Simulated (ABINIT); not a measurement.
# AlH3 (Pm-3m): zone-centre phonons

Which modes does AlH3 (Pm-3m) have at the zone centre?

Main program and level: ABINIT 10.8.3; DFT LDA, scalar-relativistic, plane waves, HGH norm-conserving pseudopotentials.

The structure was built from a prototype and need not be the compound's stable phase.

### 1. Starting point

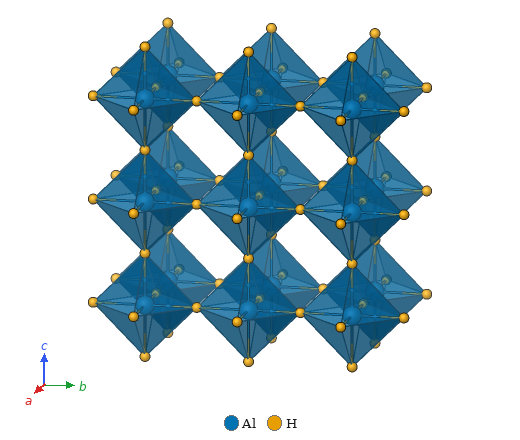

The starting structure, seen slightly off an axis (aluminium blue, hydrogen orange). 1×2×2 cells are drawn. Some periodic images of atoms are drawn too.

### 2. A probe with smearing

A first run with smearing and empty bands tells whether the crystal has a gap, which decides between fixed occupations and smearing later on.

File probe.abi:

```
# ground state
tolvrs 1.0d-08
prtden 1
prtwf 1

# basis, mesh and filling
ecut 35.0
ixc 7
ngkpt 6 6 6
nshiftk 1
shiftk 0.0 0.0 0.0
istwfk *1
occopt 7
tsmear 0.005
nband 8
nstep 100
diemac 9.0
prtebands 0
prtgsr 0

# cell and atoms
acell 3*1.0 Angstrom
rprim 
    3.7539 0.0 0.0
    0.0 3.7539 0.0
    0.0 0.0 3.7539
ntypat 2
znucl 13 1
natom 4
typat 1 2 2 2
xred 
    0.0 0.0 0.0
    0.5 0.0 0.0
    0.0 0.5 0.0
    0.0 0.0 0.5
pp_dirpath "./pseudo"
pseudos "Al.hgh, H.hgh"
```

The run is started by

```
> OMP_NUM_THREADS=1 mpirun -n 2 abinit probe.abi > probe.log
```

Numbers of over 12 decimals in the logs are rounded to 6 here.

probe.abo, the main output file:

```text
[banners, grids, parts of the stress and lines that vanish by symmetry left out]
- input  file    -> probe.abi
- output file    -> probe.abo
- root for input  files -> probei
[...]
Symmetries : space group Pm -3 m (#221); Bravais cP (primitive cubic)
[...]
mpw =        3575          nfft =       64000          nkpt =          20
[...]
== DATASET  1 ==================================================================
[...]
cutoff_energies: {ecut:  35.0, pawecutdg:  -1.0, }
[...]
Exchange-correlation functional for the present dataset will be:
  LDA: Perdew-Wang 92 LSD fit to Ceperley-Alder data - ixc=7
[...]
ETOT  1  -3.780881    -3.781E+00 1.587E-02 2.134E+01
 ETOT  2  -3.790714    -9.833E-03 8.563E-04 5.548E-01
 ETOT  3  -3.790770    -5.516E-05 6.090E-05 3.795E-02
 ETOT  4  -3.790772    -2.012E-06 1.688E-04 2.512E-03
 ETOT  5  -3.790772    -1.400E-07 1.460E-05 5.285E-05
 ETOT  6  -3.790772    -1.835E-09 2.799E-05 6.693E-07
 ETOT  7  -3.790772    -2.456E-11 7.393E-06 1.204E-08
 ETOT  8  -3.790772    -2.376E-13 1.353E-05 6.498E-11
 At SCF step    8       vres2   =  6.50E-11 < tolvrs=  1.00E-08 =>converged.
[...]
sigma(1 1)=  3.89871826E-04  sigma(3 2)=  0.00000000E+00
  sigma(2 2)=  3.89871826E-04  sigma(3 1)=  0.00000000E+00
  sigma(3 3)=  3.89871826E-04  sigma(2 1)=  0.00000000E+00
[...]
convergence: {deltae: -2.376E-13, res2:  6.498E-11, residm:  1.353E-05, diffor: null, }
etotal    :  -3.79077180E+00
[...]
sigma(1 1)=  3.89871826E-04  sigma(3 2)=  0.00000000E+00
  sigma(2 2)=  3.89871826E-04  sigma(3 1)=  0.00000000E+00
  sigma(3 3)=  3.89871826E-04  sigma(2 1)=  0.00000000E+00
[...]
- sigma(1 1)=  1.14704251E+01  sigma(3 2)=  0.00000000E+00
- sigma(2 2)=  1.14704251E+01  sigma(3 1)=  0.00000000E+00
- sigma(3 3)=  1.14704251E+01  sigma(2 1)=  0.00000000E+00
[...]
fcart     -0.0000000000E+00 -0.0000000000E+00 -0.0000000000E+00
           strten      3.8987182591E-04  3.8987182591E-04  3.8987182591E-04
================================================================================

[key lines of the parts left out:]
pressure_GPa:  -1.1470E+01
```

Elapsed: 11 s, on 2 MPI ranks of Intel Xeon at 2.70GHz, shared host.

Numbers from this step:

```
volume per atom   : 13.22 Å³
pressure          : -11.47 GPa
gap on the k-mesh : 0 eV
```

No gap opens on this mesh, so smearing is kept; the printed pressure holds the stress of the finite basis too.

### 3. Rough relaxation

The typed start is rough, so a first relaxation with smearing and loose thresholds takes it towards rest cheaply.

File prerelax.abi:

```
# relaxation
ionmov 2
optcell 2
dilatmx 1.15
chkdilatmx 0
ntime 40
tolmxf 3.0d-04
tolvrs 1.0d-10
prtwf 0
prtden 0
chksymtnons 0

# basis, mesh and filling
ecut 35.0
ecutsm 3.0
ixc 7
ngkpt 4 4 4
nshiftk 1
shiftk 0.0 0.0 0.0
istwfk *1
occopt 7
tsmear 0.005
nband 8
nstep 100
diemac 1000000.0
prtebands 0
prtgsr 0

# cell and atoms
acell 3*1.0 Angstrom
rprim 
    3.7539 0.0 0.0
    0.0 3.7539 0.0
    0.0 0.0 3.7539
ntypat 2
znucl 13 1
natom 4
typat 1 2 2 2
xred 
    0.0 0.0 0.0
    0.5 0.0 0.0
    0.0 0.5 0.0
    0.0 0.0 0.5
pp_dirpath "./pseudo"
pseudos "Al.hgh, H.hgh"
```

The run is started by

```
> OMP_NUM_THREADS=1 mpirun -n 2 abinit prerelax.abi > prerelax.log
```

prerelax.abo, the main output file:

```text
[banners, grids, parts of the stress and lines that vanish by symmetry left out]
- input  file    -> prerelax.abi
- output file    -> prerelax.abo
- root for input  files -> prerelaxi
[...]
Symmetries : space group Pm -3 m (#221); Bravais cP (primitive cubic)
[...]
mpw =        5449          nfft =       91125          nkpt =          10
[...]
== DATASET  1 ==================================================================
[...]
cutoff_energies: {ecut:  35.0, pawecutdg:  -1.0, }
[...]
Exchange-correlation functional for the present dataset will be:
  LDA: Perdew-Wang 92 LSD fit to Ceperley-Alder data - ixc=7
[...]
ETOT  1  -3.782348    -3.782E+00 1.534E-02 2.926E+01
 ETOT  2  -3.790916    -8.567E-03 1.359E-04 5.855E-01
 ETOT  3  -3.790937    -2.107E-05 1.842E-05 6.424E-02
 ETOT  4  -3.790939    -1.972E-06 1.845E-05 7.910E-03
 ETOT  5  -3.790939    -2.732E-07 3.300E-06 1.538E-04
[...]
ETOT  6  -3.812040    -2.371E-13 9.353E-15 1.326E-11
 At SCF step    6       vres2   =  1.33E-11 < tolvrs=  1.00E-10 =>converged.
[...]
sigma(1 1)= -2.67926464E-07  sigma(3 2)=  0.00000000E+00
  sigma(2 2)= -2.67926464E-07  sigma(3 1)=  0.00000000E+00
  sigma(3 3)= -2.67926464E-07  sigma(2 1)=  0.00000000E+00
[...]
convergence: {deltae: -2.371E-13, res2:  1.326E-11, residm:  9.353E-15, diffor: null, }
etotal    :  -3.81204026E+00
[...]
At Broyd/MD step   6, gradients are converged :
[...]
sigma(1 1)= -2.67926464E-07  sigma(3 2)=  0.00000000E+00
  sigma(2 2)= -2.67926464E-07  sigma(3 1)=  0.00000000E+00
  sigma(3 3)= -2.67926464E-07  sigma(2 1)=  0.00000000E+00
[...]
- sigma(1 1)= -7.88266872E-03  sigma(3 2)=  0.00000000E+00
- sigma(2 2)= -7.88266872E-03  sigma(3 1)=  0.00000000E+00
- sigma(3 3)= -7.88266872E-03  sigma(2 1)=  0.00000000E+00
[...]
fcart     -0.0000000000E+00 -0.0000000000E+00 -0.0000000000E+00
           strten     -2.6792646415E-07 -2.6792646415E-07 -2.6792646415E-07
================================================================================

[key lines of the parts left out:]
pressure_GPa:   7.8827E-03
Total energy (etotal) [Ha]= -3.81204025894153E+00
```

The job ended after 33 s (2 MPI ranks).

The steps of the relaxation:

| step | energy less that of the first step (eV) | largest force (eV/Å) | volume (Å³) |
| --- | --- | --- | --- |
| 1 | 0.0000 | 0.0000 | 52.90 |
| 2 | -0.1099 | 0.0000 | 51.20 |
| 3 | -0.5165 | 0.0000 | 35.56 |
| 4 | -0.5701 | 0.0000 | 39.79 |
| 5 | -0.5741 | 0.0000 | 38.93 |
| 6 | -0.5742 | 0.0000 | 38.82 |

| conventional cell, symmetrised | before | after | change |
| --- | --- | --- | --- |
| a (Å) | 3.754 | 3.386 | -9.8 % |
| b (Å) | 3.754 | 3.386 | -9.8 % |
| c (Å) | 3.754 | 3.386 | -9.8 % |
| volume (Å³/atom) | 13.22 | 9.70 | -26.6 % |

The relaxed structure:

```xyz
4
Lattice="3.3859 0.0000 0.0000 0.0000 3.3859 0.0000 0.0000 0.0000 3.3859" Properties=species:S:1:pos:R:3 pbc="T T T"
Al    0.0000    0.0000    0.0000
H     1.6930    0.0000    0.0000
H     0.0000    1.6930    0.0000
H     0.0000    0.0000    1.6930
```

Read from the output:

| Quantity | Value |
| --- | --- |
| volume per atom | 9.704 Å³ |
| pressure | 0.007883 GPa |
| gap on the k-mesh | 0.3257 eV |

The volume changes by -26.6 % in this run and stands -26.6 % from the first cell.

### 4. Rough relaxation

The cell changed much, so the rough relaxation is repeated on a basis made for the new cell.

prerelax.abi: that of step 3 with these lines changed.

```diff
@@ -16,3 +16,3 @@
 ixc 7
-ngkpt 4 4 4
+ngkpt 6 6 6
 nshiftk 1
@@ -31,5 +31,5 @@
 rprim 
-    3.7539 0.0 0.0
-    0.0 3.7539 0.0
-    0.0 0.0 3.7539
+    3.385904519 0.0 0.0
+    0.0 3.385904519 0.0
+    0.0 0.0 3.385904519
 ntypat 2
```

prerelax.abo, the main output file:

```text
[banners, grids, parts of the stress and lines that vanish by symmetry left out]
- input  file    -> prerelax.abi
- output file    -> prerelax.abo
- root for input  files -> prerelaxi
[...]
Symmetries : space group Pm -3 m (#221); Bravais cP (primitive cubic)
[...]
mpw =        3966          nfft =       64000          nkpt =          20
[...]
== DATASET  1 ==================================================================
[...]
cutoff_energies: {ecut:  35.0, pawecutdg:  -1.0, }
[...]
Exchange-correlation functional for the present dataset will be:
  LDA: Perdew-Wang 92 LSD fit to Ceperley-Alder data - ixc=7
[...]
ETOT  1  -3.801315    -3.801E+00 8.691E-03 3.682E+01
 ETOT  2  -3.812115    -1.080E-02 3.444E-04 1.142E+00
 ETOT  3  -3.812152    -3.717E-05 2.908E-04 1.625E-01
 ETOT  4  -3.812159    -6.039E-06 3.359E-05 7.959E-03
 ETOT  5  -3.812159    -2.744E-07 3.830E-05 4.021E-05
 ETOT  6  -3.812159    -8.036E-10 3.455E-06 2.344E-07
 ETOT  7  -3.812159    -6.533E-12 4.670E-06 1.516E-09
 ETOT  8  -3.812159    -2.354E-14 4.248E-07 2.226E-11
 At SCF step    8       vres2   =  2.23E-11 < tolvrs=  1.00E-10 =>converged.
[...]
sigma(1 1)=  6.46985917E-07  sigma(3 2)=  0.00000000E+00
  sigma(2 2)=  6.46985917E-07  sigma(3 1)=  0.00000000E+00
  sigma(3 3)=  6.46985917E-07  sigma(2 1)=  0.00000000E+00
[...]
convergence: {deltae: -2.354E-14, res2:  2.226E-11, residm:  4.248E-07, diffor: null, }
etotal    :  -3.81215878E+00
[...]
At Broyd/MD step   1, gradients are converged :
[...]
sigma(1 1)=  6.46985917E-07  sigma(3 2)=  0.00000000E+00
  sigma(2 2)=  6.46985917E-07  sigma(3 1)=  0.00000000E+00
  sigma(3 3)=  6.46985917E-07  sigma(2 1)=  0.00000000E+00
[...]
- sigma(1 1)=  1.90349829E-02  sigma(3 2)=  0.00000000E+00
- sigma(2 2)=  1.90349829E-02  sigma(3 1)=  0.00000000E+00
- sigma(3 3)=  1.90349829E-02  sigma(2 1)=  0.00000000E+00
[...]
fcart     -0.0000000000E+00 -0.0000000000E+00 -0.0000000000E+00
           strten      6.4698591723E-07  6.4698591723E-07  6.4698591723E-07
================================================================================

[key lines of the parts left out:]
pressure_GPa:  -1.9035E-02
Total energy (etotal) [Ha]= -3.81215878110897E+00
```

It took 10 s on 2 MPI ranks; 20 s of CPU time.

Little changed from the start: no atom moved by 0.005 Å and no cell edge by 0.1 %.

Numbers from this step:

| Item | Value |
| --- | --- |
| pressure | -0.01903 GPa |
| gap on the k-mesh | 0.3265 eV |

The volume changes by +0.0 % in this run and stands -26.6 % from the first cell.

### 5. Relaxing the cell and atoms

The harmonic expansion needs vanishing forces, and a free crystal bears no stress, so cell and atoms are brought to rest. Stress is more sensitive to the basis than forces are: the last 3 Ha under the cutoff are smoothed with ecutsm, and the cutoff is raised above that of the later runs.

File relax.abi:

```
# relaxation
ionmov 2
optcell 2
dilatmx 1.08
ntime 40
tolmxf 1.0d-05
tolvrs 1.0d-14
prtwf 0
prtden 0
chksymtnons 0

# basis, mesh and filling
ecut 43.0
ecutsm 3.0
ixc 7
ngkpt 8 8 8
nshiftk 1
shiftk 0.0 0.0 0.0
istwfk *1
occopt 3
tsmear 0.01
nband 8
nstep 100
diemac 1000000.0
prtebands 0
prtgsr 0

# cell and atoms
acell 3*1.0 Angstrom
rprim 
    3.385904521 0.0 0.0
    0.0 3.385904521 0.0
    0.0 0.0 3.385904521
ntypat 2
znucl 13 1
natom 4
typat 1 2 2 2
xred 
    0.0 0.0 0.0
    0.5 0.0 0.0
    0.0 0.5 0.0
    0.0 0.0 0.5
pp_dirpath "./pseudo"
pseudos "Al.hgh, H.hgh"
```

The run is started by

```
> OMP_NUM_THREADS=1 mpirun -n 2 abinit relax.abi > relax.log
```

relax.abo, the main output file:

```text
[banners, grids, parts of the stress and lines that vanish by symmetry left out]
- input  file    -> relax.abi
- output file    -> relax.abo
- root for input  files -> relaxi
[...]
Symmetries : space group Pm -3 m (#221); Bravais cP (primitive cubic)
[...]
mpw =        4472          nfft =       91125          nkpt =          35
[...]
== DATASET  1 ==================================================================
[...]
cutoff_energies: {ecut:  43.0, pawecutdg:  -1.0, }
[...]
Exchange-correlation functional for the present dataset will be:
  LDA: Perdew-Wang 92 LSD fit to Ceperley-Alder data - ixc=7
[...]
ETOT  1  -3.802615    -3.803E+00 3.142E-02 5.300E+01
 ETOT  2  -3.814671    -1.206E-02 7.118E-04 1.811E+00
 ETOT  3  -3.814717    -4.599E-05 2.139E-04 2.511E-01
 ETOT  4  -3.814724    -6.735E-06 1.352E-04 1.241E-02
 ETOT  5  -3.814724    -3.013E-07 1.628E-04 7.839E-05
[...]
At SCF step   10       vres2   =  2.55E-16 < tolvrs=  1.00E-14 =>converged.
[...]
sigma(1 1)= -2.12152837E-06  sigma(3 2)=  0.00000000E+00
  sigma(2 2)= -2.12152837E-06  sigma(3 1)=  0.00000000E+00
  sigma(3 3)= -2.12152837E-06  sigma(2 1)=  0.00000000E+00
[...]
convergence: {deltae:  4.130E-14, res2:  2.549E-16, residm:  9.013E-05, diffor: null, }
etotal    :  -3.81472448E+00
[...]
ETOT  1  -3.814725    -3.815E+00 3.480E-05 9.595E-05
[...]
At SCF step    7       vres2   =  5.66E-16 < tolvrs=  1.00E-14 =>converged.
[...]
sigma(1 1)= -1.74260331E-06  sigma(3 2)=  0.00000000E+00
  sigma(2 2)= -1.74260331E-06  sigma(3 1)=  0.00000000E+00
  sigma(3 3)= -1.74260331E-06  sigma(2 1)=  0.00000000E+00
[...]
convergence: {deltae: -1.195E-13, res2:  5.663E-16, residm:  1.266E-06, diffor: null, }
etotal    :  -3.81472457E+00
[...]
ETOT  1  -3.814725    -3.815E+00 2.576E-06 2.034E-03
[...]
ETOT  7  -3.814725     4.152E-13 7.778E-07 1.198E-14
 ETOT  8  -3.814725    -3.957E-13 1.769E-07 9.187E-17
 At SCF step    8       vres2   =  9.19E-17 < tolvrs=  1.00E-14 =>converged.
[...]
sigma(1 1)= -9.12738485E-10  sigma(3 2)=  0.00000000E+00
  sigma(2 2)= -9.12738486E-10  sigma(3 1)=  0.00000000E+00
  sigma(3 3)= -9.12738486E-10  sigma(2 1)=  0.00000000E+00
[...]
convergence: {deltae: -3.957E-13, res2:  9.187E-17, residm:  1.769E-07, diffor: null, }
etotal    :  -3.81472477E+00
[...]
At Broyd/MD step   3, gradients are converged :
[...]
sigma(1 1)= -9.12738485E-10  sigma(3 2)=  0.00000000E+00
  sigma(2 2)= -9.12738486E-10  sigma(3 1)=  0.00000000E+00
  sigma(3 3)= -9.12738486E-10  sigma(2 1)=  0.00000000E+00
[...]
- sigma(1 1)= -2.68536934E-05  sigma(3 2)=  0.00000000E+00
- sigma(2 2)= -2.68536934E-05  sigma(3 1)=  0.00000000E+00
- sigma(3 3)= -2.68536934E-05  sigma(2 1)=  0.00000000E+00
[...]
fcart     -0.0000000000E+00 -0.0000000000E+00 -0.0000000000E+00
           strten     -9.1273848549E-10 -9.1273848592E-10 -9.1273848614E-10
================================================================================

[key lines of the parts left out:]
pressure_GPa:   2.6854E-05
Total energy (etotal) [Ha]= -3.81472477371028E+00
```

Run time: 52 s. Hardware: 2 MPI ranks.

Little changed from the start: no atom moved by 0.005 Å and no cell edge by 0.1 %.

This step gave:

| Quantity | Value |
| --- | --- |
| volume per atom | 9.715 Å³ |
| pressure | 2.69e-5 GPa |
| gap on the k-mesh | 0.3399 eV |

The volume changes by +0.1 % in this run and stands -26.5 % from the first cell.

### 6. Self-consistent run for the response

First-order wavefunctions inherit every error of the ground state, hence the very tight tolvrs. Smearing stays on, as the first look found no gap above 0.3 eV.

File gs.abi:

```
# ground state
tolvrs 1.0d-16
prtden 1
prtwf 1

# basis, mesh and filling
ecut 35.0
ixc 7
ngkpt 8 8 8
nshiftk 1
shiftk 0.0 0.0 0.0
istwfk *1
occopt 3
tsmear 0.01
nband 8
nstep 100
diemac 1000000.0
prtebands 0
prtgsr 0

# cell and atoms
acell 3*1.0 Angstrom
rprim 
    3.38711212 0.0 0.0
    0.0 3.38711212 0.0
    0.0 0.0 3.38711212
ntypat 2
znucl 13 1
natom 4
typat 1 2 2 2
xred 
    0.0 0.0 0.0
    0.5 0.0 0.0
    0.0 0.5 0.0
    0.0 0.0 0.5
pp_dirpath "./pseudo"
pseudos "Al.hgh, H.hgh"
```

The run is started by

```
> OMP_NUM_THREADS=1 mpirun -n 2 abinit gs.abi > gs.log
```

gs.abo, the main output file:

```text
[banners, grids, parts of the stress and lines that vanish by symmetry left out]
- input  file    -> gs.abi
- output file    -> gs.abo
- root for input  files -> gsi
[...]
Symmetries : space group Pm -3 m (#221); Bravais cP (primitive cubic)
[...]
mpw =        2624          nfft =       46656          nkpt =          35
[...]
== DATASET  1 ==================================================================
[...]
cutoff_energies: {ecut:  35.0, pawecutdg:  -1.0, }
[...]
Exchange-correlation functional for the present dataset will be:
  LDA: Perdew-Wang 92 LSD fit to Ceperley-Alder data - ixc=7
[...]
ETOT  1  -3.800356    -3.800E+00 2.130E-02 2.702E+01
 ETOT  2  -3.812840    -1.248E-02 6.713E-04 9.103E-01
 ETOT  3  -3.812888    -4.762E-05 8.031E-05 1.261E-01
 ETOT  4  -3.812894    -6.698E-06 3.558E-04 6.006E-03
 ETOT  5  -3.812895    -2.860E-07 4.065E-05 4.111E-05
[...]
ETOT 10  -3.812895    -3.064E-14 8.859E-06 1.405E-16
 ETOT 11  -3.812895    -5.995E-14 8.235E-06 3.777E-19
 At SCF step   11       vres2   =  3.78E-19 < tolvrs=  1.00E-16 =>converged.
[...]
sigma(1 1)=  2.94998660E-05  sigma(3 2)=  0.00000000E+00
  sigma(2 2)=  2.94998660E-05  sigma(3 1)=  0.00000000E+00
  sigma(3 3)=  2.94998660E-05  sigma(2 1)=  0.00000000E+00
[...]
convergence: {deltae: -5.995E-14, res2:  3.777E-19, residm:  8.235E-06, diffor: null, }
etotal    :  -3.81289454E+00
[...]
sigma(1 1)=  2.94998660E-05  sigma(3 2)=  0.00000000E+00
  sigma(2 2)=  2.94998660E-05  sigma(3 1)=  0.00000000E+00
  sigma(3 3)=  2.94998660E-05  sigma(2 1)=  0.00000000E+00
[...]
- sigma(1 1)=  8.67916023E-01  sigma(3 2)=  0.00000000E+00
- sigma(2 2)=  8.67916023E-01  sigma(3 1)=  0.00000000E+00
- sigma(3 3)=  8.67916023E-01  sigma(2 1)=  0.00000000E+00
[...]
fcart     -0.0000000000E+00 -0.0000000000E+00 -0.0000000000E+00
           strten      2.9499866034E-05  2.9499866034E-05  2.9499866034E-05
================================================================================

[key lines of the parts left out:]
pressure_GPa:  -8.6792E-01
```

The job ended after 13 s (2 MPI ranks).

Read from the output:

* pressure: -0.8679 GPa
* gap on the k-mesh: 0.3306 eV

The cell stands at -0.87 GPa: the relaxation ran with a smoothed and higher cutoff, and the difference is a stress of the finite basis.

(Continued in part 2 of 3.)

[Host names and launcher messages were left out of these logs when they were recorded.]

[Logs are printed without paths, hosts, clocks, repeated set-up lines and the standing remarks that a program may print on its own settings, such as how far it seeks lower states.]

[Hosts, paths, dates, database ids (printed as entryN), source tags and the programs' standing remarks are cut or masked in the printed files.]
